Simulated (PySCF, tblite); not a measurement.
# C4H11B2FO: geometry, infrared bands and NMR shifts

What infrared bands and NMR shifts should C4H11B2FO (`B/C=C/C[O+]([BH3-])CF`) show?

The runs use tblite 0.8.0 and PySCF 2.14.0, with density-fitted response routines of our own; the level of theory stands in each step. All values are computed, except where a source is named. Atoms are numbered from 0 throughout.

## Step 1: The molecule as given

19 atoms, charge 0, multiplicity 1; geometry from: force field or distance geometry start.

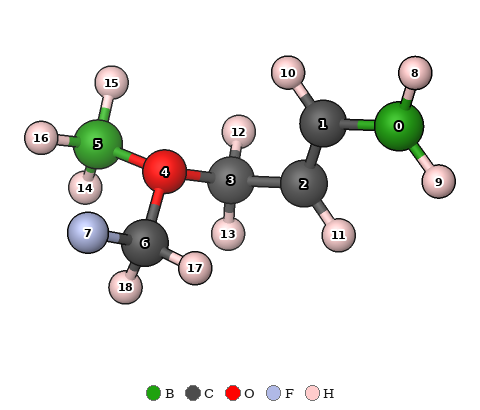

The starting geometry (boron green, carbon dark grey, oxygen red, fluorine light blue, hydrogen pink), atoms numbered.

## Step 2: Geometry optimisation with GFN2-xTB

The job: settings as JSON, then the geometry in Å.

```
{"job": {"kind": "relax", "xc": "GFN2-xTB", "basis": "xTB"}, "charge": 0, "multiplicity": 1}
B      3.315800     0.368800     0.867600
C      1.994600     0.349800    -0.003100
C      1.188000    -0.716800     0.019400
C     -0.079100    -0.722900    -0.822300
O     -0.956700     0.331600    -0.419400
B     -1.973600     0.560900    -1.519200
C     -1.637700    -0.016600     0.774300
F     -2.335000     1.073900     1.274800
H      4.015000     1.317300     0.841300
H      3.594700    -0.550100     1.554500
H      1.764400     1.211000    -0.605900
H      1.406100    -1.587100     0.626900
H      0.252000    -0.627400    -1.864300
H     -0.559700    -1.733000    -0.729000
H     -2.583600    -0.426900    -1.763300
H     -1.425600     0.938800    -2.496700
H     -2.734700     1.424200    -1.201900
H     -0.915700    -0.310200     1.573000
H     -2.339100    -0.876200     0.651000
```

Started as:

```
> OMP_NUM_THREADS=1 python probes_run.py task.json out
```

The driver reads the jobs from task.json and runs them one after another.

The log of the run:

```text
step      E/eV     max force
  0    -690.19495    2.341
  1    -690.38894    1.400
  2    -690.49784    0.614
  3    -690.54052    0.394
  4    -690.56199    0.316
  5    -690.56993    0.290
  6    -690.57575    0.157
  7    -690.58040    0.165
  8    -690.58366    0.149
  9    -690.58708    0.120
 10    -690.58930    0.096
 11    -690.59082    0.108
 12    -690.59208    0.099
 13    -690.59364    0.098
 14    -690.59570    0.111
 15    -690.59803    0.101
 16    -690.59994    0.096
 17    -690.60107    0.071
 18    -690.60173    0.071
 19    -690.60240    0.065
 20    -690.60324    0.084
 21    -690.60417    0.084
 22    -690.60517    0.070
 23    -690.60630    0.105
 24    -690.60766    0.125
 25    -690.60938    0.123
 26    -690.61158    0.121
 27    -690.61415    0.134
 28    -690.61683    0.138
 29    -690.61962    0.149
 30    -690.62287    0.152
 31    -690.62627    0.122
 32    -690.62733    0.304
 33    -690.63014    0.128
 34    -690.63172    0.088
 35    -690.63459    0.105
 36    -690.63675    0.150
 37    -690.63983    0.146
 38    -690.64332    0.149
 39    -690.64655    0.108
 40    -690.63869    0.574
 41    -690.64948    0.097
 42    -690.65104    0.100
 43    -690.65413    0.382
 44    -690.65805    0.125
 45    -690.65993    0.127
 46    -690.66280    0.576
 47    -690.67024    0.139
 48    -690.67468    0.147
 49    -690.67957    0.620
 50    -690.68727    0.141
 51    -690.69190    0.150
 52    -690.69362    0.628
 53    -690.70312    0.162
 54    -690.70795    0.164
 55    -690.71158    0.565
 56    -690.72191    0.109
 57    -690.72509    0.093
 58    -690.72806    0.161
 59    -690.72933    0.074
 60    -690.73080    0.056
 61    -690.73166    0.051
 62    -690.73237    0.074
 63    -690.73314    0.090
 64    -690.73409    0.081
 65    -690.73498    0.058
 66    -690.73565    0.055
 67    -690.73635    0.084
 68    -690.73749    0.104
 69    -690.73919    0.119
 70    -690.74126    0.126
 71    -690.74335    0.122
 72    -690.74550    0.123
 73    -690.74781    0.118
 74    -690.75041    0.125
 75    -690.75313    0.133
 76    -690.75584    0.150
 77    -690.75897    0.166
 78    -690.75839    0.397
 79    -690.76541    0.184
 80    -690.76840    0.151
 81    -690.77365    0.260
 82    -690.77686    0.153
 83    -690.78101    0.135
 84    -690.79159    0.134
 85    -690.79356    0.136
 86    -690.79558    0.108
 87    -690.79801    0.115
 88    -690.79936    0.097
 89    -690.80068    0.087
 90    -690.80168    0.055
 91    -690.80247    0.060
 92    -690.80299    0.047
 93    -690.80336    0.054
 94    -690.80378    0.057
 95    -690.80455    0.064
 96    -690.80560    0.079
 97    -690.80699    0.076
 98    -690.80834    0.070
 99    -690.80941    0.068
100    -690.81010    0.060
101    -690.81049    0.085
102    -690.81095    0.057
103    -690.81133    0.051
104    -690.81172    0.046
105    -690.81209    0.041
106    -690.81270    0.046
107    -690.81329    0.051
108    -690.81397    0.061
109    -690.81473    0.073
110    -690.81579    0.092
111    -690.81728    0.098
112    -690.81943    0.112
113    -690.82213    0.131
114    -690.82167    0.244
115    -690.82595    0.165
116    -690.82731    0.116
117    -690.82966    0.079
118    -690.83120    0.081
119    -690.83276    0.076
120    -690.83382    0.063
121    -690.83438    0.054
122    -690.83471    0.040
123    -690.83503    0.036
124    -690.83533    0.036
125    -690.83560    0.038
126    -690.83591    0.040
127    -690.83624    0.040
128    -690.83649    0.033
129    -690.83665    0.030
130    -690.83678    0.025
131    -690.83692    0.030
132    -690.83706    0.029
133    -690.83717    0.023
134    -690.83728    0.025
135    -690.83739    0.026
136    -690.83752    0.027
137    -690.83764    0.022
138    -690.83775    0.021
139    -690.83786    0.025
140    -690.83799    0.032
141    -690.83814    0.039
142    -690.83827    0.030
143    -690.83836    0.020
144    -690.83842    0.020
145    -690.83848    0.021
146    -690.83857    0.028
147    -690.83869    0.029
148    -690.83884    0.032
149    -690.83899    0.032
150    -690.83914    0.025
151    -690.83931    0.028
152    -690.83949    0.027
153    -690.83970    0.036
154    -690.83995    0.040
155    -690.84019    0.030
156    -690.84037    0.021
157    -690.84046    0.016
158    -690.84051    0.010
159    -690.84054    0.009
```

Along the way: (not every step is listed)

```tsv
step	energy from step 0 (eV)	largest force (eV/Å)
0	0.0000	2.3413
1	-0.1940	1.4004
2	-0.3029	0.6139
3	-0.3456	0.3935
4	-0.3670	0.3157
5	-0.3750	0.2900
6	-0.3808	0.1571
7	-0.3855	0.1645
8	-0.3887	0.1495
22	-0.4102	0.0700
36	-0.4418	0.1504
50	-0.4923	0.1407
64	-0.5391	0.0807
78	-0.5634	0.3970
92	-0.6080	0.0472
106	-0.6178	0.0462
120	-0.6389	0.0630
134	-0.6423	0.0249
148	-0.6439	0.0318
154	-0.6450	0.0398
155	-0.6452	0.0300
156	-0.6454	0.0215
157	-0.6455	0.0156
158	-0.6456	0.0104
159	-0.6456	0.0095
```

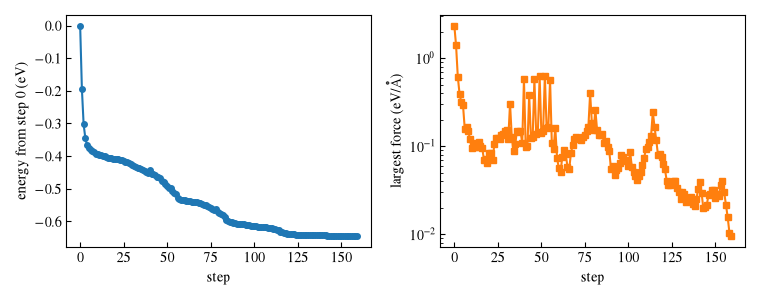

Energy and largest force along the relaxation.

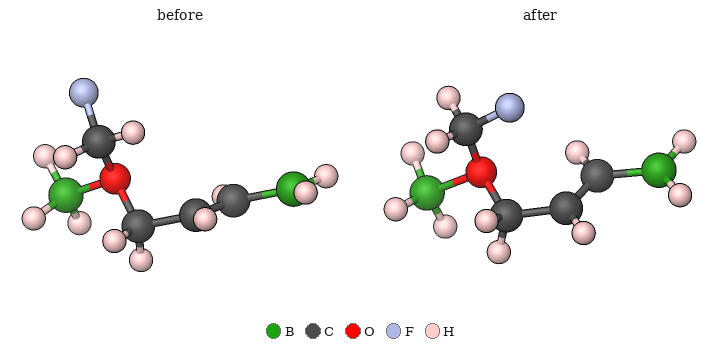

The geometry before (left) and after (right).

Close pairs (by a distance rule), those that changed most:

```tsv
bond	before (Å)	after (Å)	change (Å)
O4–B5	1.515	1.684	+0.168
B0–C1	1.582	1.541	-0.042
O4–C6	1.418	1.386	-0.032
C3–H13	1.122	1.098	-0.024
C6–F7	1.388	1.363	-0.024
C2–C3	1.521	1.499	-0.022
C6–H18	1.116	1.094	-0.022
C6–H17	1.116	1.102	-0.014
```

The final coordinates are the input of the step that follows.

## Step 3: Harmonic vibrations with GFN2-xTB

The job: settings as JSON, then the geometry in Å.

```
{"job": {"kind": "ir", "xc": "GFN2-xTB", "basis": "xTB"}, "charge": 0, "multiplicity": 1}
B      3.236890     0.618774     0.889866
C      1.831014     0.471116     0.277135
C      1.309873    -0.704189    -0.087624
C     -0.043234    -0.904563    -0.700689
O     -0.933590     0.194013    -0.465855
B     -2.034701     0.404701    -1.721823
C     -1.630945     0.098135     0.727574
F     -0.770797     0.065684     1.784880
H      3.644453     1.673679     1.182312
H      3.894985    -0.333587     1.054562
H      1.205809     1.345684     0.133286
H      1.881305    -1.617088     0.016721
H      0.061236    -0.974040    -1.788488
H     -0.499089    -1.838273    -0.345462
H     -2.678698    -0.594941    -1.745961
H     -1.342162     0.566660    -2.665378
H     -2.648997     1.364249    -1.404215
H     -2.239711    -0.819036     0.787107
H     -2.253446     0.992272     0.829960
```

The log of the run:

```text
mode    cm-1     km/mol
  1      50.6      3.09
  2      85.1      1.52
  3      97.3     15.38
  4     108.1      4.00
  5     149.8      0.48
  6     157.7      2.14
  7     213.2      2.69
  8     233.7      8.82
  9     288.2      3.30
 10     327.4     12.20
 11     358.1     18.78
 12     397.2     17.30
 13     536.8     17.26
 14     672.7     19.87
 15     697.8     40.39
 16     809.0     18.26
 17     828.2    137.69
 18     861.3     10.54
 19     869.7     37.13
 20     910.3     62.79
 21     944.9     14.06
 22    1023.7      6.17
 23    1025.5     44.28
 24    1032.2    109.24
 25    1062.2      8.71
 26    1072.8     64.23
 27    1111.6     95.40
 28    1129.6    223.00
 29    1187.5     20.94
 30    1199.1     68.22
 31    1230.8     10.41
 32    1237.0     33.60
 33    1245.1     55.19
 34    1256.5     13.94
 35    1293.1      5.91
 36    1315.1      5.81
 37    1324.2      3.40
 38    1421.0     11.39
 39    1432.2      5.77
 40    1647.9    136.30
 41    2471.6    214.53
 42    2535.0    172.31
 43    2545.1    184.02
 44    2644.4    121.67
 45    2682.7    132.62
 46    2872.2     34.77
 47    2903.4     22.71
 48    2948.0      7.67
 49    2974.7      7.80
 50    3039.7     18.57
 51    3062.2     45.26
```

Which atoms move in the most intense modes:

```tsv
cm⁻¹	km/mol	atoms
828	137.7	H8 31 %, H9 30 %, B0 26 %
1130	223.0	H14 32 %, H15 27 %, H16 23 %
1648	136.3	C2 49 %, C1 45 %
2472	214.5	H14 93 %
2535	172.3	H16 91 %
2545	184.0	H15 90 %
2644	121.7	H9 65 %, H8 30 %
2683	132.6	H8 62 %, H9 27 %, B0 11 %
```

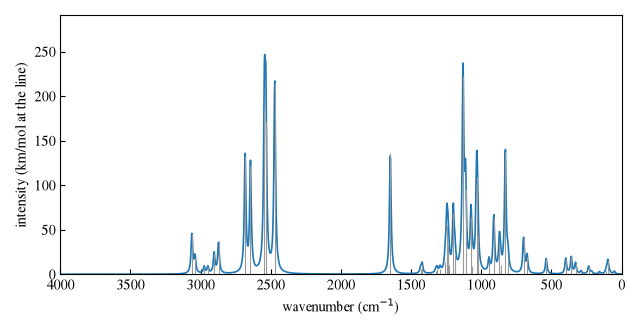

The infrared spectrum from these modes, unscaled. Lines are broadened to a width of 14 cm⁻¹ (Lorentzian).

## Step 4: NMR shieldings: PBE0/pcSseg-1

Same as in step 3 but for these lines:

```diff
@@ -1,2 +1,2 @@
-{"job": {"kind": "ir", "xc": "GFN2-xTB", "basis": "xTB"}, "charge": 0, "multiplicity": 1}
+{"job": {"kind": "nmr", "xc": "PBE0", "basis": "pcSseg-1"}, "charge": 0, "multiplicity": 1}
 B      3.236890     0.618774     0.889866
```

With the program's defaults for keys left out, this is: GIAO PBE0/pcSseg-1 NMR shielding, non-relativistic, gas phase.

The log of the run:

```text
coarse grid: 15512 points
cycle   1  E = -383.0749092586  dE =  8.143e-01  |g| = 6.435e-01  |ddm| = 3.590e+00
cycle   2  E = -383.0177855207  dE =  5.712e-02  |g| = 8.668e-01  |ddm| = 1.088e+00
cycle   3  E = -383.1631649139  dE = -1.454e-01  |g| = 1.197e-01  |ddm| = 6.391e-01
cycle   4  E = -383.1661535150  dE = -2.989e-03  |g| = 5.063e-02  |ddm| = 1.213e-01
cycle   5  E = -383.1667605879  dE = -6.071e-04  |g| = 1.588e-02  |ddm| = 4.808e-02
cycle   6  E = -383.1668179878  dE = -5.740e-05  |g| = 3.219e-03  |ddm| = 1.354e-02
cycle   7  E = -383.1668200766  dE = -2.089e-06  |g| = 8.497e-04  |ddm| = 2.697e-03
final grid: 149152 points
cycle   8  E = -383.2308887991  dE = -5.806e-05  |g| = 1.252e-02  |ddm| = 3.187e-02
cycle   9  E = -383.2308683007  dE =  2.050e-05  |g| = 1.698e-02  |ddm| = 1.667e-02
cycle  10  E = -383.2309188591  dE = -5.056e-05  |g| = 1.649e-03  |ddm| = 9.332e-03
cycle  11  E = -383.2309195027  dE = -6.436e-07  |g| = 3.884e-04  |ddm| = 1.667e-03
cycle  12  E = -383.2309195291  dE = -2.642e-08  |g| = 1.561e-04  |ddm| = 3.305e-04
cycle  13  E = -383.2309195338  dE = -4.736e-09  |g| = 4.222e-05  |ddm| = 1.306e-04
cycle  14  E = -383.2309195343  dE = -4.641e-10  |g| = 1.192e-05  |ddm| = 4.399e-05
converged SCF energy = -383.2309195343

GIAO shielding tensors (ppm)
atom      isotropic    diamagn.    paramagn.     s11        s22        s33       span
  0 B       28.252     190.511    -162.259    -26.929    -15.972    127.657    154.586
  1 C       41.031     255.131    -214.100    -81.579     12.145    192.527    274.106
  2 C       16.508     259.012    -242.503    -94.947     11.393    133.080    228.027
  3 C      103.888     249.563    -145.675     74.584     83.942    153.139     78.555
  4 O      268.603     402.483    -133.879    214.389    287.744    303.677     89.288
  5 B       99.321     187.845     -88.524     65.596     77.335    155.032     89.436
  6 C       76.111     238.680    -162.569     55.384     71.329    101.621     46.237
  7 F      333.582     476.891    -143.308    237.410    322.889    440.448    203.038
  8 H       24.667      28.903      -4.235     19.493     27.017     27.491      7.998
  9 H       24.809      28.708      -3.899     18.260     27.848     28.319     10.060
 10 H       23.907      34.030     -10.122     17.876     23.601     30.245     12.369
 11 H       24.634      32.332      -7.698     22.894     24.127     26.880      3.986
 12 H       26.210      30.522      -4.312     21.980     26.593     30.057      8.077
 13 H       27.406      31.866      -4.460     23.811     26.190     32.218      8.406
 14 H       28.585      29.833      -1.248     24.702     26.595     34.457      9.755
 15 H       28.360      30.470      -2.110     24.934     26.137     34.008      9.074
 16 H       28.515      30.345      -1.830     25.475     26.047     34.022      8.546
 17 H       26.522      28.911      -2.389     22.499     27.055     30.011      7.512
 18 H       25.722      28.671      -2.949     21.110     26.682     29.372      8.263
```

Run time: 81 s. Hardware: 1 thread of Intel Xeon at 2.50GHz, shared host; peak memory 0.85 GiB.

Shifts follow as δ = σ(reference) − σ, with reference shieldings (ppm) from runs at the same level and on the same kind of geometry: 1H TMS 31.72, 13C TMS 186.9, 19F CFCl3 170.9, 17O H2O 336.1, 11B BF3·OEt2 100.1. The references are single molecules in the gas phase, so shifts against H2O, NH3, PH3, H3PO4 or CFCl3 are not on the usual liquid scales and can be off by tens of ppm. Atoms listed in one row are averaged.

```tsv
atoms	environment	σ (ppm)	δ (ppm)	δ scaled to CDCl3
C2	alkene CH	16.5	170.4	164.4
C1	alkene CH	41.0	145.9	140.5
C6	sp3 CH2 bonded to F and O	76.1	110.8	106.2
C3	allylic sp3 CH2 bonded to O	103.9	83.0	79.1
H10	hydrogen on an alkene CH	23.91	7.81	7.47
H11	hydrogen on an alkene CH	24.63	7.08	6.78
H8, H9	hydrogen on a boron bonded to C	24.74	6.98	–
H17, H18	hydrogen on an sp3 CH2 bonded to F and O	26.12	5.60	5.38
H12, H13	hydrogen on an allylic sp3 CH2 bonded to O	26.81	4.91	4.73
H14, H15, H16	hydrogen on a boron bonded to O	28.49	3.23	–
B0	boron bonded to C, 2 H	28.3	71.8	–
B5	boron bonded to O, 3 H	99.3	0.7	–
O4	donor oxygen of a Lewis adduct	268.6	67.5	–
F7	fluorine on an sp3 carbon	333.6	-162.6	–
```

The scaled column applies a straight-line fit of computed shieldings to shifts measured in CDCl3, and one for carbons that bear F (root-mean-square error 0.16 ppm for H, 1.9 ppm for C).

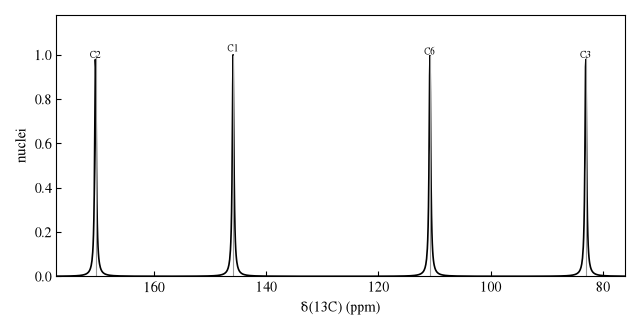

13C lines at the computed shifts, without couplings. Lines are broadened to a width of 0.35 ppm (Lorentzian).

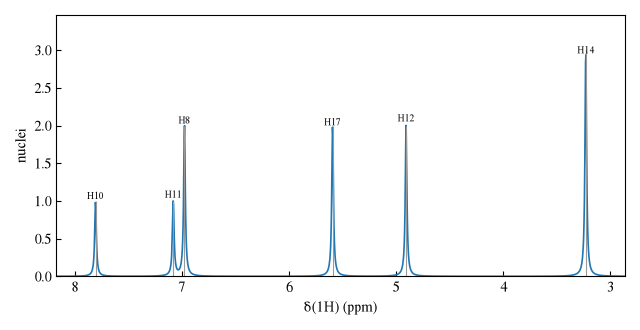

1H lines at the computed shifts, without couplings. Lines are broadened to a width of 0.02 ppm (Lorentzian).

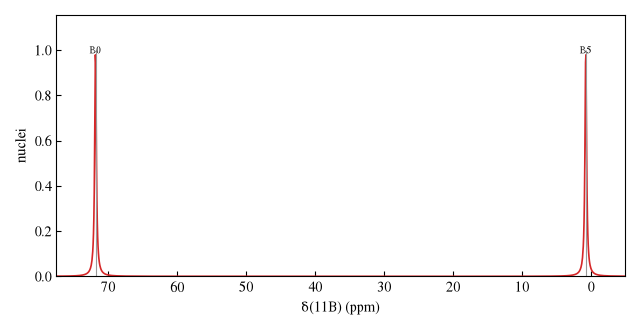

11B lines at the computed shifts, without couplings. Lines are broadened to a width of 0.28 ppm (Lorentzian).

The run also stored atomic charges by several schemes (e):

```tsv
atoms	Mulliken	IAO	Hirshfeld	ESP fit
B0	0.21	0.02	0.13	0.30
C1	-0.27	-0.27	-0.12	-0.26
C2	-0.20	-0.07	-0.01	-0.04
C3	0.10	-0.07	0.03	-0.10
O4	-0.52	-0.18	0.03	-0.02
B5	-0.02	-0.31	-0.05	-0.04
C6	0.39	0.23	0.12	0.08
F7	-0.31	-0.30	-0.09	-0.18
```

IAO charges:

B0 0.02; C1 -0.27; C2 -0.07; C3 -0.07; O4 -0.18; B5 -0.31; C6 0.23; F7 -0.30; H8 0.01; H9 0.00; H10 0.15; H11 0.16; H12 0.20; H13 0.15; H14 -0.03; H15 -0.01; H16 -0.01; H17 0.14; H18 0.18

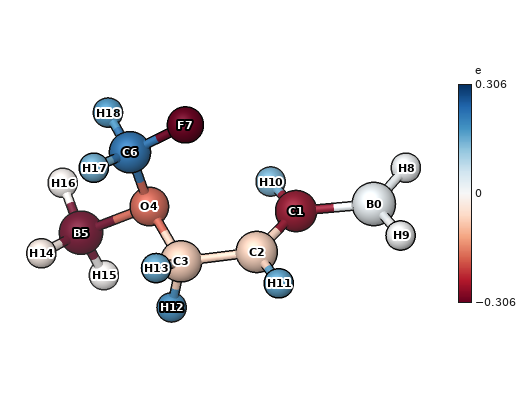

IAO charges, as colours on the atoms.

Mayer bond orders: B0–C1 1.05, C1–C2 1.81, C2–C3 1.06, C3–O4 0.79, O4–B5 0.40, O4–C6 0.88, C6–F7 0.93.

## Step 5: Summary of results

| quantity | value |
| --- | --- |
| strongest single infrared mode (GFN2-xTB) | 1130 cm⁻¹, 223 km/mol |
| zero-point energy (GFN2-xTB) | 90.8 kcal/mol |
| 13C shifts against TMS (PBE0/pcSseg-1) | 170.4, 145.9, 110.8, 83.0 ppm |
| 1H shifts against TMS (PBE0/pcSseg-1, means over atoms taken as alike) | 7.81, 7.08, 6.98, 5.60, 4.91, 3.23 ppm |
| 11B shifts against BF3·OEt2 (PBE0/pcSseg-1) | 71.8, 0.7 ppm |
| 17O shifts against H2O (PBE0/pcSseg-1) | 67.5 ppm |
| 19F shifts against CFCl3 (PBE0/pcSseg-1) | -162.6 ppm |

Over 159 steps the energy fell by 0.646 eV; of the close pairs, O4–B5 changed most, 1.515 to 1.684 Å. No mode is imaginary among the 51: a minimum at this level. The strongest single mode, at 1130 cm⁻¹, is spread over several atoms, H14, H15, H16 among them. Unscaled tight-binding wavenumbers are off by several per cent, some by more. Its intensities can rank the bands wrongly. At PBE0/pcSseg-1: The largest span, 274 ppm, is at C1, where the paramagnetic term is -214 ppm.
